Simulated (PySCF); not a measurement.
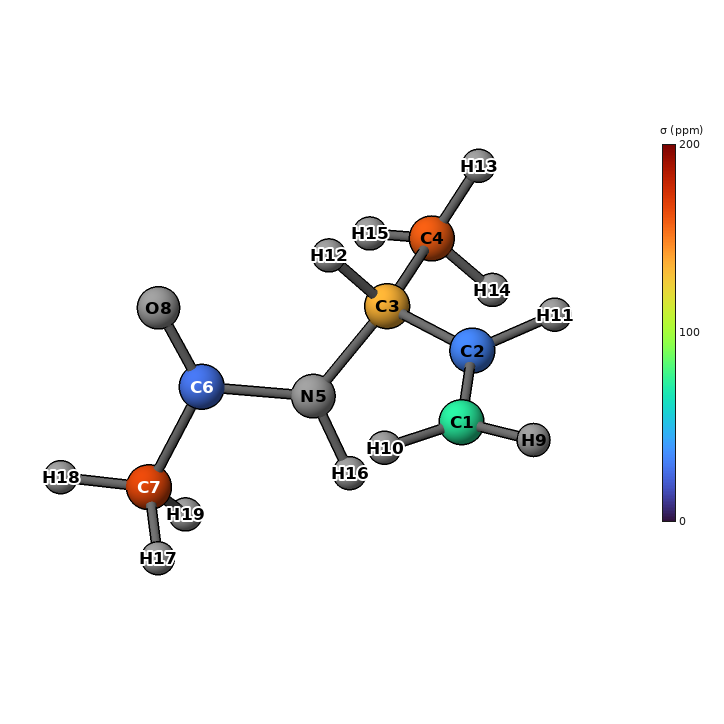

Atoms are coloured by their isotropic NMR shieldings (C only, the others grey). Geometry: a frame of a GFN2-xTB molecular-dynamics simulation, not a minimum. Method: GIAO PBE0/pcSseg-1 NMR shielding, non-relativistic, gas phase (PySCF 2.14.0).

> Which C atom is the most shielded (lowest chemical shift)?

C7 (165.4 ppm).

> Which C atom is the least shielded (highest chemical shift)?

C6 (28.4 ppm).

> How wide is the range of C shifts?

137.0 ppm.

Give the isotropic NMR shieldings of the C atoms atom by atom.

```
atom  σ (ppm)
  C1     73.2
  C2     34.2
  C3    135.4
  C4    159.2
  C6     28.4
  C7    165.4
```

Time and hardware: the PBE0/pcSseg-1 NMR shielding run behind this (19 atoms in its input) needed 27 s on one thread (processor not recorded).
